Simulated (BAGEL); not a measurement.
# BSiNH2ClF (SMILES F[Si]1(Cl)BN1) at HF/3-21G (density fitting with qzvpp-jkfit)

Aim: the energy change on altering one bond length of BSiNH2ClF at HF/3-21G (density fitting with qzvpp-jkfit), from 2 runs. 

Program for the calculation: BAGEL 1.2.2.

1 further run of the same task is left out (set aside as unsound or not needed).

## 1. The molecule

BSiNH2ClF: 7 atoms, total charge 0, spin state singlet. As SMILES, `F[Si]1(Cl)BN1`. The coordinates come from a PBE0-D4/def2-TZVP relaxation.

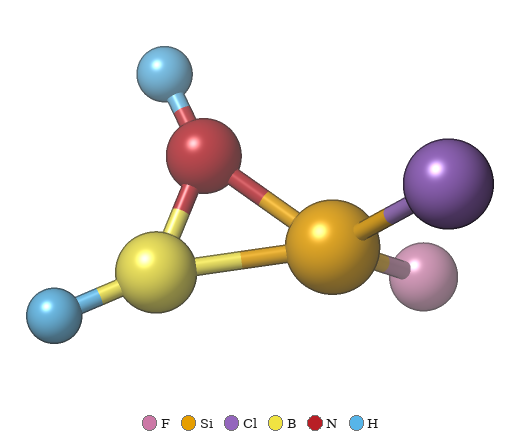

Viewed from a chosen angle; fluorine pink, silicon amber, chlorine purple, boron yellow, nitrogen red, hydrogen blue.

## 2. A single-point energy at HF/3-21G (density fitting with qzvpp-jkfit)

Contents of input.json:

```json
{ "bagel": [

{
  "title": "molecule",
  "basis": "3-21g",
  "df_basis": "qzvpp-jkfit",
  "angstrom": true,
  "geometry": [
    { "atom": "F", "xyz": [      -0.412200,      -2.179200,      -0.210300 ] },
    { "atom": "Si", "xyz": [      -0.003600,      -0.782500,       0.428000 ] },
    { "atom": "Cl", "xyz": [       1.448800,      -1.240300,       1.779600 ] },
    { "atom": "B", "xyz": [      -0.771300,       0.907300,       0.039600 ] },
    { "atom": "N", "xyz": [       0.347500,       0.475500,      -0.686800 ] },
    { "atom": "H", "xyz": [      -1.454900,       1.876800,       0.033100 ] },
    { "atom": "H", "xyz": [       0.906900,       0.874400,      -1.428900 ] }
  ]
},

{
  "title": "hf"
},

{
  "title": "print",
  "file": "orbitals.molden",
  "orbitals": true
}

]}
```

Command:

```bash
BAGEL_NUM_THREADS=1 BAGEL input.json > input.out
```

What it wrote:

```text
* using 1 threads per process

  ===============================================================
  ===============================================================

  *** Geometry ***

  { "atom" : "F", "xyz" : [     -0.778945,     -4.118091,     -0.397409 ] },
  { "atom" : "Si", "xyz" : [     -0.006803,     -1.478711,      0.808803 ] },
  { "atom" : "Cl", "xyz" : [      2.737835,     -2.343827,      3.362957 ] },
  { "atom" : "B", "xyz" : [     -1.457546,      1.714549,      0.074833 ] },
  { "atom" : "N", "xyz" : [      0.656680,      0.898565,     -1.297864 ] },
  { "atom" : "H", "xyz" : [     -2.749363,      3.546638,      0.062550 ] },
  { "atom" : "H", "xyz" : [      1.713793,      1.652377,     -2.700230 ] },

  Number of auxiliary basis functions:      521

  Since a DF basis is specified, we compute 2- and 3-index integrals:
    o Being stored without compression. Storage requirement is 0.014 GB

  Number of basis functions:       57
  Number of electrons      :       54

    * METHOD: MOLECULE                             0.37

  *** RHF ***

  === Nuclear Repulsion ===
   267.5357598606

      * DIIS with orbital gradients will be used.

  === RHF iteration (3-21g) ===
      0       -923.38733981          0.02435072           0.10
      1       -923.50707916          0.01488251           0.10
      2       -923.55463550          0.00147189           0.10
      3       -923.55582158          0.00052777           0.10
      4       -923.55593804          0.00012023           0.09
      5       -923.55594974          0.00004486           0.10
      6       -923.55595112          0.00001487           0.08
      7       -923.55595136          0.00000362           0.11
      8       -923.55595137          0.00000162           0.10
      9       -923.55595137          0.00000081           0.10
     10       -923.55595137          0.00000028           0.10
     11       -923.55595137          0.00000011           0.10
     12       -923.55595137          0.00000004           0.11
     13       -923.55595137          0.00000001           0.12
     14       -923.55595137          0.00000000           0.10
    * SCF iteration converged.

    * Permanent dipole moment:
           (    0.260330,    -0.984271,     0.647308) a.u.

    * METHOD: HF                                   1.83

    * METHOD: PRINT                                0.01

  ===============================================================
```

Wall time 2.7 s (1 thread of Intel Xeon at 2.50GHz (Skylake/Cascade Lake), shared host).

## 3. The distorted shape, same level

Contents of input.json:

```json
{ "bagel" : [

{
  "title" : "molecule",
  "basis" : "3-21g",
  "df_basis" : "qzvpp-jkfit",
  "angstrom" : true,
  "geometry" : [
    { "atom" : "F", "xyz" : [   -0.691914,   -2.378660,    0.160768 ] },
    { "atom" : "Si", "xyz" : [   -0.283314,   -0.981960,    0.799068 ] },
    { "atom" : "Cl", "xyz" : [    1.169086,   -1.439760,    2.150668 ] },
    { "atom" : "B", "xyz" : [   -1.051014,    0.707840,    0.410668 ] },
    { "atom" : "N", "xyz" : [    0.067786,    0.276040,   -0.315732 ] },
    { "atom" : "H", "xyz" : [   -1.734614,    1.677340,    0.404168 ] },
    { "atom" : "H", "xyz" : [    0.906900,    0.874400,   -1.428900 ] }
  ]
},
{ "title" : "hf" },
{ "title" : "print", "file" : "orbitals.molden", "orbitals" : true }

]}
```

Command:

```bash
BAGEL_NUM_THREADS=1 BAGEL input.json > input.out
```

What it wrote:

```text
* using 1 threads per process

  ===============================================================
  ===============================================================

  *** Geometry ***

  { "atom" : "F", "xyz" : [     -1.307528,     -4.495016,      0.303807 ] },
  { "atom" : "Si", "xyz" : [     -0.535386,     -1.855635,      1.510020 ] },
  { "atom" : "Cl", "xyz" : [      2.209252,     -2.720752,      4.064174 ] },
  { "atom" : "B", "xyz" : [     -1.986129,      1.337624,      0.776050 ] },
  { "atom" : "N", "xyz" : [      0.128097,      0.521640,     -0.596647 ] },
  { "atom" : "H", "xyz" : [     -3.277945,      3.169713,      0.763767 ] },
  { "atom" : "H", "xyz" : [      1.713793,      1.652377,     -2.700230 ] },

  Number of auxiliary basis functions:      521

  Since a DF basis is specified, we compute 2- and 3-index integrals:
    o Being stored without compression. Storage requirement is 0.014 GB

  Number of basis functions:       57
  Number of electrons      :       54

    * METHOD: MOLECULE                             0.52

  *** RHF ***

  === Nuclear Repulsion ===
   265.3068614513

      * DIIS with orbital gradients will be used.

  === RHF iteration (3-21g) ===
      0       -923.28410351          0.02484593           0.11
      1       -923.39635693          0.01683266           0.10
      2       -923.45639704          0.00201522           0.10
      3       -923.45792644          0.00095600           0.10
      4       -923.45824124          0.00016860           0.11
      5       -923.45826035          0.00005798           0.10
      6       -923.45826289          0.00002175           0.11
      7       -923.45826333          0.00000583           0.10
      8       -923.45826336          0.00000291           0.11
      9       -923.45826337          0.00000135           0.12
     10       -923.45826337          0.00000054           0.20
     11       -923.45826337          0.00000015           0.11
     12       -923.45826337          0.00000005           0.10
     13       -923.45826337          0.00000002           0.10
     14       -923.45826337          0.00000001           0.11
    * SCF iteration converged.

    * Permanent dipole moment:
           (    0.262105,    -1.000752,     0.651974) a.u.

    * METHOD: HF                                   2.02

    * METHOD: PRINT                                0.01

  ===============================================================
```

It took 3.3 s on 1 thread of Intel Xeon at 2.50GHz (Skylake/Cascade Lake), shared host.

## 4. Results

At HF/3-21G (density fitting with qzvpp-jkfit):

| quantity | value |
| --- | --- |
| first shape: total energy | -923.55595 Eh |
| first shape: dipole moment | 3.07 D |
| first shape: HOMO energy | -10.84 eV |
| first shape: LUMO energy | 3.03 eV |
| first shape: HOMO–LUMO gap | 13.87 eV |
| distorted shape: total energy | -923.45826 Eh |
| distorted shape: dipole moment | 3.11 D |
| distorted shape: HOMO energy | -10.42 eV |
| distorted shape: LUMO energy | 2.03 eV |
| distorted shape: HOMO–LUMO gap | 12.46 eV |
| energy change with the N5–H7 bond stretched from 1.011 to 1.517 Å | 2.658 eV |

With the N5–H7 bond stretched from 1.011 to 1.517 Å the energy rises by 2.66 eV (256 kJ/mol). The first shape isn't relaxed at this level, so the change isn't measured from a minimum.
